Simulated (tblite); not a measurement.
**Run report: CH4FNOSi (charge +1), energy and gradient calculation**

System: CH4FNOSi, charge +1, multiplicity 2.
Method: GFN2-xTB, U-SCC (tblite 0.8.0).

The geometry is that of the parent species in another charge or spin state. The geometry comes from this level: GFN2-xTB.

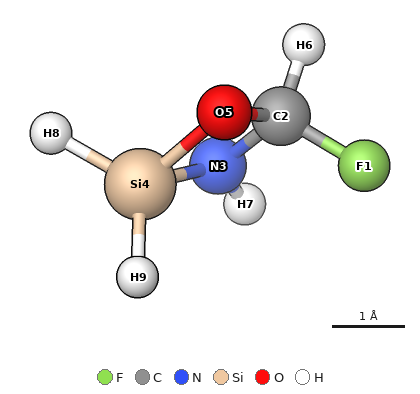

**Figure 1.** The input geometry (ball-and-stick view, seen at a tilt; atoms are numbered from 1 in the order of the input).

Key numbers:

| quantity | value |
| --- | --- |
| outcome | converged |
| total energy | −17.157081 hartree |
| basis functions | 29 |
| largest force | 1.278 eV/Å |
| hardware | 1 thread of AMD EPYC (Zen 3), 189 GiB of memory available, shared host |
| peak memory | 0.067 GiB |

The input (run.py):
```python
"""GFN2-xTB energy and gradient"""
import json
import numpy as np
from tblite.interface import Calculator
from tblite.interface import symbols_to_numbers

symbols = list(map(str, np.loadtxt("geom.xyz", skiprows=2, usecols=0, dtype=str, ndmin=1)))
numbers = np.array(symbols_to_numbers(symbols))
positions = np.loadtxt("geom.xyz", skiprows=2, usecols=(1, 2, 3), ndmin=2) / 0.5291772

xtb = Calculator("GFN2-xTB", numbers, positions, charge=1, uhf=1)
xtb.set("accuracy", 0.1)
xtb.add("spin-polarization", 1.0)
res = xtb.singlepoint()

print(f"total energy: {res.get('energy'):.8f} Eh")
eps = np.atleast_2d(res.get("orbital-energies")) * 27.211386
occ = np.atleast_2d(res.get("orbital-occupations"))
filled = occ.sum(axis=0) if eps.shape[0] == 1 else occ[0]
homo = np.nonzero(filled > 0.5)[0].max()
print(f"HOMO {eps[0, homo]:.4f} eV")
if homo + 1 < eps.shape[1]:
    print(f"LUMO {eps[0, homo + 1]:.4f} eV, gap {eps[0, homo + 1] - eps[0, homo]:.4f} eV")
mu = res.get("dipole") * 2.541746
print(f"|mu|: {np.linalg.norm(mu):.4f} D, components " + " ".join(f"{c:.4f}" for c in mu))
q = res.get("charges")
g = res.get("gradient")
print("atom     charge      dE/dx        dE/dy        dE/dz   (Eh/bohr)")
for i, s in enumerate(symbols):
    print(f"{s:<2}{i + 1:<3} {q[i]:9.4f} {g[i, 0]:12.7f} {g[i, 1]:12.7f} {g[i, 2]:12.7f}")
print(f"gradient norm {np.linalg.norm(g):.6f} Eh/bohr")
out = {k: np.asarray(res.get(k)).tolist() for k in ("energy", "gradient", "charges", "dipole", "orbital-energies", "orbital-occupations")}
out.update(symbols=symbols, positions=(positions * 0.529177210903).tolist())
json.dump(out, open("results.json", "w"))
```

File geom.xyz:
```
9

F     -0.125600     2.000770     0.416580
C      0.110550     0.939030    -0.419380
N      0.904340    -0.074770     0.181600
Si    -0.493620    -1.106890     0.212110
O     -1.048190     0.230260    -0.642910
H      0.524740     1.374180    -1.339550
H      1.652470     0.175590     0.803090
H     -0.286400    -2.247870    -0.658510
H     -1.238290    -1.290310     1.446970
```

Command:
```bash
python run.py
```

Log:
```
------------------------------------------------------------
  cycle        total energy    energy error   density error
------------------------------------------------------------
      1     -16.73795288301  -1.6848810E+01   2.6064033E-01
      2     -17.03348121577  -2.9552833E-01   1.5121030E-01
      3     -17.09143282657  -5.7951611E-02   1.0143811E-01
      4     -17.15155762715  -6.0124801E-02   5.6202258E-02
      5     -17.15547204561  -3.9144185E-03   3.5498717E-02
      6     -17.15525013680   2.2190882E-04   1.6951515E-02
      7     -17.15641118456  -1.1610478E-03   7.9794199E-03
      8     -17.15705944468  -6.4826012E-04   4.0408388E-03
      9     -17.15707868214  -1.9237459E-05   2.0871360E-03
     10     -17.15707902899  -3.4684901E-07   7.5577836E-04
     11     -17.15708038993  -1.3609386E-06   5.4241955E-04
     12     -17.15708128352  -8.9359380E-07   9.6930038E-05
     13     -17.15708136461  -8.1081655E-08   4.8667278E-05
     14     -17.15708136489  -2.8377656E-10   1.7591913E-05
     15     -17.15708136710  -2.2049598E-09   7.2256984E-06
     16     -17.15708136723  -1.3230306E-10   2.7550874E-06
     17     -17.15708136725  -2.1405100E-11   1.4429256E-06
------------------------------------------------------------

 total:                                   0.018 sec
total energy: -17.15708137 Eh
HOMO -18.0205 eV
LUMO -12.7530 eV, gap 5.2674 eV
|mu|: 4.4437 D, components 0.8630 -4.1769 1.2470
atom     charge      dE/dx        dE/dy        dE/dz   (Eh/bohr)
F 1     -0.1563   -0.0072364    0.0112064    0.0113270
C 2      0.3283    0.0099984   -0.0104638   -0.0152755
N 3     -0.2384   -0.0024310   -0.0148107   -0.0076144
Si4      0.6559    0.0151786    0.0114544    0.0159921
O 5     -0.3014   -0.0025000    0.0030652   -0.0031122
H 6      0.1710   -0.0021739   -0.0002434    0.0048865
H 7      0.2551   -0.0095384   -0.0007859   -0.0015258
H 8      0.1178   -0.0013566    0.0031446    0.0023142
H 9      0.1680    0.0000594   -0.0025668   -0.0069919
gradient norm 0.043245 Eh/bohr
```

Time and hardware: the tblite run behind this (9 atoms in its input) took 0.4 s of wall time on one thread of AMD EPYC (Zen 3). The machine was shared with other jobs, which can slow a run.
